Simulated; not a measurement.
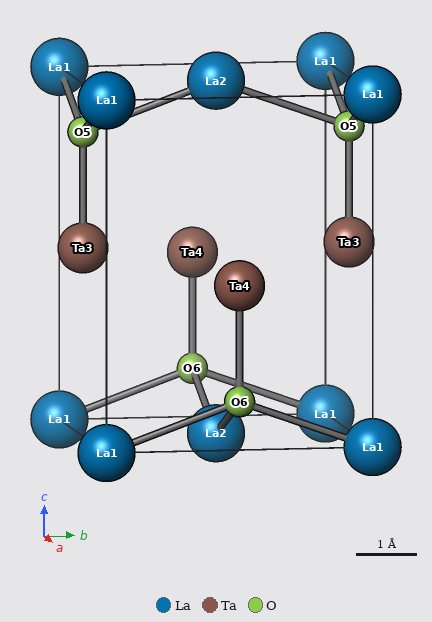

**Figure 1.** The structure as given in the input (ball-and-stick view of the cell of the calculation, seen slightly off an axis; atoms are numbered from 1 in the order of the input).

Run report: LaTaO, single-point calculation

- system: LaTaO (6 atoms in the cell)
- method: DFT, PBE, plane waves, PAW, spin-polarised

The structure was made by a generator, so it may or may not be a known phase. Figures and captions count atoms from 1; the log counts them from 0 in places.

Output
```
band count auto-derived: 39 (N_el = 60.0; filled up to band 30; 36 by the electrons, moments and atoms)
Engine: dft, aarch64-unknown-linux-gnu
Pseudopotentials: kind: paw
Pseudopotential: La, paw, valence charge 11, recommended cutoff 420 eV (normal), La.paw
Pseudopotential: Ta, paw, valence charge 13, recommended cutoff 420 eV (normal), Ta.paw
Pseudopotential: O, paw, valence charge 6, recommended cutoff 420 eV (normal), O.paw
Functional definition: PBE
  parameter kappa = 0.804
  parameter beta = 0.06672455060314922
  exchange = pbe_x(kappa = kappa, mu = beta*pi^2/3)
  correlation = pbe_c(beta = beta)
Crystal: 6 atoms, lattice volume = 124.172 Å³
Basis set: ecut = 420 eV, 2437 PW (Γ), exchange–correlation on 64×64×90 points (8 copies of the dense FFT grid, shifted against one another)
Bands: 39, of which v1, the nominal top of the filled ones, is band 30 counted from 1 (29 counted from 0)
Symmetry: 16 space group operations
Space group: P4/nmm (ITA 129), of the structure as read, at distance tolerance 5.0e-5 Å
k-points: 60 of 384
Non-local potential: La, projectors of the file, l = 0: 3, l = 1: 2, l = 2: 2, l = 3: 3
Non-local potential: Ta, projectors of the file, l = 0: 3, l = 1: 2, l = 2: 2, l = 3: 1
Non-local potential: O, projectors of the file, l = 0: 2, l = 1: 2, l = 2: 1
PAW form: soft (Blöchl's): semilocal exchange-correlation on the pseudo side does not see the compensation charge
PAW one-centre angular grid: La, 590 points (default); XC on 64 Gauss nodes
PAW one-centre angular grid: Ta, 590 points (default); XC on 64 Gauss nodes
PAW one-centre angular grid: O, 110 points (default); XC on 64 Gauss nodes
Initial density: superposition of atomic densities (chi_scale 0.1, normalization cell, long waves kept (reshape's long-wave potential 0.08 eV rms))
Initial wavefunctions: pseudopotential atomic-orbital guess
Functional: x = pbe(κ = 0.804, μ = 0.2195149727645171), c = pbe(β = 0.06672455060314922)
iter 1 solved again at ethr=2.13e-2 eV; its pass at ethr=1.00e-1 eV (dr2=1.28e1 eV) is discarded
SCF iter   1: F=—  HF=-33503.757004 eV  |F-HF|=—  |Δ(HF+E_count)|=         —  Δρ=4.80e-2 (↑4.80e-2 ↓4.80e-2)  dr2=1.27e1  dr2_m=0.00e0  M=0.000 μB ∫|m|=0.000 μB  β_m=0.30  ethr=2.13e-2  ⟨swp⟩=2.7  Hψ=11674  notcnv=0
preconditioner: auto → Kerker (q_TF=auto, 2.417 Å⁻¹)  [metal: Δε(μ)=0.017 eV  Ē_g=9.757 eV  σ=0.100 eV  W_gap=0.09  n_scr=28 (ndim 8)  ℏωp=21.1 eV  f_vac=0.000  D(μ)=2.96/eV (n_scr^D=18)]
spin=Collinear: Kerker preconditioning applied to the charge; magnetization (m = ρ↑ − ρ↓) channel mixes plain (no charge-response kernel on spin).
SCF iter   2: F=—  HF=-33501.624592 eV  |F-HF|=—  |Δ(HF+E_count)|=    2.13e0  Δρ=1.82e-2 (↑1.82e-2 ↓1.82e-2)  dr2=2.43e0  dr2_m=0.00e0  M=0.000 μB ∫|m|=0.000 μB  β_m=0.38  ethr=2.12e-2  ⟨swp⟩=3.5  Hψ=5112  notcnv=0
SCF iter   3: F=—  HF=-33495.180096 eV  |F-HF|=—  |Δ(HF+E_count)|=    6.44e0  Δρ=4.43e-2 (↑4.43e-2 ↓4.10e-2)  dr2=7.15e-1  dr2_m=1.96e0  M=8.053 μB ∫|m|=8.053 μB  ethr=4.05e-3  ⟨swp⟩=7.6  Hψ=7323  notcnv=0  defer=2
Mixer restart at iter 3: flushing history
SCF iter   4: F=—  HF=-33499.770841 eV  |F-HF|=—  |Δ(HF+E_count)|=         —  Δρ=2.59e-2 (↑2.55e-2 ↓2.59e-2)  dr2=3.77e-1  dr2_m=6.77e-1  M=3.389 μB ∫|m|=3.402 μB  β_m=0.38  ethr=1.19e-3  ⟨swp⟩=7.5  Hψ=15013  notcnv=0  defer=127
SCF iter   5: F=—  HF=-33500.324196 eV  |F-HF|=—  |Δ(HF+E_count)|=   5.53e-1  Δρ=2.06e-2 (↑2.06e-2 ↓2.02e-2)  dr2=2.50e-1  dr2_m=4.35e-1  M=2.498 μB ∫|m|=2.517 μB  β_m=0.62  ethr=6.28e-4  ⟨swp⟩=3.4  Hψ=9819  notcnv=0  defer=15
SCF iter   6: F=—  HF=-33501.267770 eV  |F-HF|=—  |Δ(HF+E_count)|=   9.44e-1  Δρ=5.79e-3 (↑4.89e-3 ↓5.79e-3)  dr2=1.36e-1  dr2_m=2.11e-2  M=0.489 μB ∫|m|=0.521 μB  β_m=0.69  ethr=4.17e-4  ⟨swp⟩=7.7  Hψ=15741  notcnv=0  defer=23
SCF iter   7: F=—  HF=-33501.309505 eV  |F-HF|=—  |Δ(HF+E_count)|=   4.17e-2  Δρ=1.96e-3 (↑1.96e-3 ↓1.90e-3)  dr2=1.57e-2  dr2_m=2.91e-3  M=0.122 μB ∫|m|=0.166 μB  β_m=0.85  ethr=2.26e-4  ⟨swp⟩=6.1  Hψ=12358  notcnv=1  defer=26
SCF iter   8: F=—  HF=-33501.314306 eV  |F-HF|=—  |Δ(HF+E_count)|=   4.80e-3  Δρ=9.07e-4 (↑8.43e-4 ↓9.07e-4)  dr2=3.32e-3  dr2_m=6.46e-4  M=0.095 μB ∫|m|=0.105 μB  β_m=0.92  ethr=2.62e-5  ⟨swp⟩=4.7  Hψ=11423  notcnv=0  defer=14
Mixer restart at iter 8: flushing history
iter 9 solved again at ethr=4.02e-7 eV; its pass at ethr=5.54e-6 eV (dr2=2.41e-4 eV) is discarded
SCF iter   9: F=—  HF=-33501.316249 eV  |F-HF|=—  |Δ(HF+E_count)|=         —  Δρ=1.51e-4 (↑1.51e-4 ↓1.51e-4)  dr2=2.42e-4  dr2_m=0.00e0  M=0.000 μB ∫|m|=0.000 μB  β_m=0.92  ethr=4.02e-7  ⟨swp⟩=3.8  Hψ=11202  notcnv=0  defer=4
SCF iter  10: F=—  HF=-33501.316231 eV  |F-HF|=—  |Δ(HF+E_count)|=   1.76e-5  Δρ=8.19e-5 (↑8.19e-5 ↓8.19e-5)  dr2=3.23e-5  dr2_m=0.00e0  M=0.000 μB ∫|m|=0.000 μB  β_m=0.84  ethr=4.02e-7  ⟨swp⟩=4.3  Hψ=5015  notcnv=0  defer=2
SCF iter  11: F=—  HF=-33501.316344 eV  |F-HF|=—  |Δ(HF+E_count)|=   1.12e-4  Δρ=3.48e-5 (↑3.48e-5 ↓3.48e-5)  dr2=4.55e-6  dr2_m=0.00e0  M=0.000 μB ∫|m|=0.000 μB  β_m=0.81  ethr=5.38e-8  ⟨swp⟩=4.2  Hψ=5415  notcnv=0
SCF iter  12: F=—  HF=-33501.316344 eV  |F-HF|=—  |Δ(HF+E_count)|=   6.29e-9  Δρ=1.19e-5 (↑1.19e-5 ↓1.19e-5)  dr2=1.25e-6  dr2_m=0.00e0  M=0.000 μB ∫|m|=0.000 μB  β_m=0.76  ethr=7.58e-9  ⟨swp⟩=5.0  Hψ=5893  notcnv=0
SCF iter  13: F=—  HF=-33501.316344 eV  |F-HF|=—  |Δ(HF+E_count)|=   9.62e-8  Δρ=3.80e-6 (↑3.80e-6 ↓3.80e-6)  dr2=1.42e-7  dr2_m=0.00e0  M=0.000 μB ∫|m|=0.000 μB  β_m=0.88  ethr=2.09e-9  ⟨swp⟩=3.4  Hψ=4443  notcnv=0
SCF iter  14: F=-33501.316344 eV  HF=-33501.316344 eV  |F-HF|=8.55e-8  |Δ(HF+E_count)|=   4.88e-8  Δρ=2.66e-6 (↑2.66e-6 ↓2.66e-6)  dr2=9.20e-8  dr2_m=0.00e0  M=0.000 μB ∫|m|=0.000 μB  ethr=2.37e-10  ⟨swp⟩=5.4  Hψ=6272  notcnv=0
SCF 1 converged in 14 iterations: F = -33501.316344 eV  dr2 = 9.20e-8
  Residual-converged pass: ⟨swp⟩=3.5  Hψ=5371  notcnv=0  max |occ|·‖R‖ = 6.6e-6 eV (tolerance 6.7e-6 eV)  dr2=9.32e-8  dr2_m=0.00e0  dr2_onsite=3.09e-9  max |Δocc| = 7.6e-9
  greatest PAW one-centre occupation: 0.999 electrons in one spin orbital (limit 2), on the Ta atom at site 3 (counted from 0), in its partial waves of l = 0
```

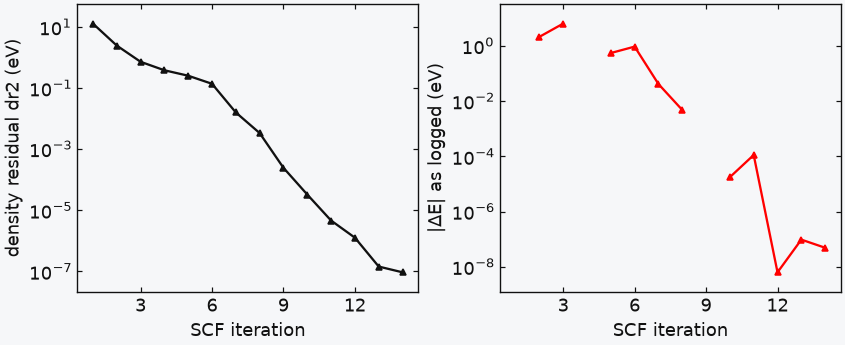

**Figure 2.** Convergence of the self-consistent field: density residual dr2 and size of the energy change against the SCF iteration. The residual falls at every step.

```
the search or the solves at the SCF's close may have found levels that the self-consistency loop had missed (the run counts none). By its estimate they hold under 1e-12 electrons; where the run keeps them, the occupations were computed again with them
SCF converged after 14 iterations
Magnetization: 0.0000 μB (30.0000 up, 30.0000 down)
Absolute magnetization: 0.0000 μB (∫|ρ↑−ρ↓|)
Spin contamination: 0.0000 ħ² per cell (⟨S²⟩ above its minimum at these occupations)
Per-site moments (μB) at R_I (Å): [(0.0, 0.9981665664808165), (0.0, 0.9981665664808165), (0.0, 0.8129648442000291), (0.0, 0.8129648442000293), (0.0, 0.8129648442000291), (0.0, 0.8129648442000293)]
Free energy (F): -33501.316344 eV
Harris-Foulkes:  -33501.316344 eV  (|F-HF|=8.55e-8)
Internal energy: -33501.294969 eV  (E = F + TS)
E sigma→0 (E₀):  -33501.305657 eV
Entropy (-TS):   -0.021374 eV (-3.562 meV/atom)
Fermi energy:    13.139912 eV
--- Per-component energies (eV) ---
  E_band       = -403.389775
  E_kinetic    = 1465.374970
  E_local      = -3004.311838  (includes V_loc(G=0)·N_el)
  E_nonlocal   = 315.042243
  E_hartree    = 1066.130009
  E_xc         = -860.960152
  E_vxc        = -888.759855  (∫ρ·V_xc dr)
  E_paw        = -27941.709259  (= ΣΔE_a)
  E_vpaw       = -422.993744  (= ΣTr[D̂ρ^β])
  E_aug_tail   = 0.005086  (compensation charges beyond the density's cutoff)
  E_ewald      = -4540.866029
  E_smearing   = -0.021374  (= −TS)
  E_closure    = 0.000000  (closes the sum)
  Σ components = -33501.316344   (vs F -33501.316344, Δ=0.00e0)
--- Forces (eV/Å), atoms counted from 1 ---
  atom   1  La     0.00000000     0.00000000     0.00000000
  atom   2  La     0.00000000     0.00000000    -0.00000000
  atom   3  Ta     0.00000000     0.00000000     0.00017044
  atom   4  Ta     0.00000000     0.00000000    -0.00017044
  atom   5  O      0.00000000     0.00000000     0.00014263
  atom   6  O      0.00000000     0.00000000    -0.00014263
  max |Σ_I F_I| component: 8.32e-17 eV/Å
--- Stress (GPa, compression-positive) ---
        0.008243       0.000000       0.000000
        0.000000       0.008243       0.000000
        0.000000       0.000000      -0.018269
  P = ⅓ Tr σ = -0.0006 GPa (-0.006 kbar)
--- Band table (eV; the first three rows and the last of 120) ---
  k-point 0 ↑: bands = ["-55.4856", "-55.4684", "-22.1718", "-22.1400", "-21.9002", "-21.9002", "-21.7110", "-21.7110", "-19.7815", "-19.0008", "-7.6674", "-6.9268", "-4.6523", "-4.6523", "-2.8319", "-2.6465", "-2.5135", "-2.5135", "6.1820", "6.3030", "6.9680", "6.9680", "8.3460", "8.3460", "8.4732", "11.0514", "11.3504", "12.5128", "12.9483", "13.2869", "13.2869", "13.3460", "14.9145", "14.9145", "14.9211", "15.1528", "15.1528", "15.2222", "15.5534"]
  k-point 1 ↑: bands = ["-55.4856", "-55.4684", "-22.1738", "-22.1391", "-21.9002", "-21.9002", "-21.7110", "-21.7110", "-19.7796", "-19.0007", "-7.6737", "-6.9229", "-4.6534", "-4.6534", "-2.8288", "-2.6485", "-2.5139", "-2.5139", "6.0933", "6.3224", "7.0098", "7.0098", "8.3302", "8.3302", "8.5764", "11.1413", "11.4111", "12.4076", "12.7217", "13.2990", "13.2990", "13.7187", "14.7156", "14.7156", "14.9606", "15.1028", "15.1028", "15.1063", "15.4779"]
  k-point 2 ↑: bands = ["-55.4856", "-55.4684", "-22.1775", "-22.1374", "-21.9001", "-21.9001", "-21.7110", "-21.7110", "-19.7759", "-19.0007", "-7.6861", "-6.9152", "-4.6557", "-4.6557", "-2.8227", "-2.6526", "-2.5149", "-2.5149", "5.9705", "6.3027", "7.0994", "7.0994", "8.2921", "8.2921", "8.8380", "11.3395", "11.5855", "12.1501", "12.2792", "13.3291", "13.3291", "14.3723", "14.3723", "14.4016", "15.0074", "15.0074", "15.0223", "15.0332", "15.4192"]
  k-point 59 ↓: bands = ["-55.4770", "-55.4770", "-22.1540", "-22.1540", "-21.9236", "-21.9236", "-21.6941", "-21.6941", "-19.3557", "-19.3557", "-8.4663", "-8.4663", "-3.1107", "-3.1107", "-2.8576", "-2.8576", "-2.0047", "-2.0047", "6.5432", "6.5432", "6.9213", "6.9213", "6.9511", "6.9511", "10.6794", "10.6794", "12.0639", "12.0639", "13.5341", "13.5341", "13.7317", "13.7317", "14.4268", "14.4268", "14.7679", "14.7679", "15.1236", "15.1236", "15.2517"]
```

This output came from the following input.

Input
```yaml
crystal:
  lattice:
    - [4.5530787938, 0.0, 0.0]
    - [0.0, 4.5530787938, 0.0]
    - [0.0, 0.0, 5.9898192096]
  atoms:
    - { symbol: La, position: [0.0, 0.0, 0.0] }
    - { symbol: La, position: [0.5, 0.5, 0.0] }
    - { symbol: Ta, position: [0.5, 0.0, 0.5340324625] }
    - { symbol: Ta, position: [0.0, 0.5, 0.4659675375] }
    - { symbol: O, position: [0.5, 0.0, 0.8630614024] }
    - { symbol: O, position: [0.0, 0.5, 0.1369385976] }
basis:
  ecutwfc: 420
  precision: f64
kpoints:
  mp_grid: { grid: [8, 8, 6] }
hamiltonian:
  xc: pbe
scf:
  occupations: { method: gaussian, width: 0.1 }
  eigensolver: { kind: davidson }
output:
  forces: true
  eigenvalues: true
  stress: true
magnetization:
  spin_polarized: true
```

Launched with:
```bash
dft run input.yaml --threads 1 --pin off --max-ram 2560MiB --backend cpu --events-out ev --progress --plain --runs-dir out
```

Results in brief

```json
{"quantity": "outcome", "value": "converged"}
{"quantity": "space group (tolerance 0.01 Å)", "value": "P4/nmm (129)"}
{"quantity": "electrons treated", "value": "60"}
{"quantity": "free energy", "value": "−33501.3163 eV"}
{"quantity": "Fermi energy", "value": "13.140 eV"}
{"quantity": "gap on the k-point mesh", "value": "none (metallic)"}
{"quantity": "net moment of the cell", "value": "0.00 μB"}
{"quantity": "integrated absolute moment", "value": "0.00 μB"}
{"quantity": "pressure", "value": "0.00 GPa"}
{"quantity": "largest force (length of the vector)", "value": "under 0.001 eV/Å"}
{"quantity": "hardware", "value": "1 thread of Arm Neoverse V2, 24 GiB of memory available, shared host"}
{"quantity": "wall time", "value": "51 s"}
{"quantity": "peak memory", "value": "0.59 GiB"}
```

Settings chosen away from the usual ones: scf.eigensolver.kind set to davidson; basis.precision set to f64; magnetization set to {"spin_polarized": true}. The program warns: spin is on but no starting moments are given. Spin–orbit coupling is left out, which matters for Ta.
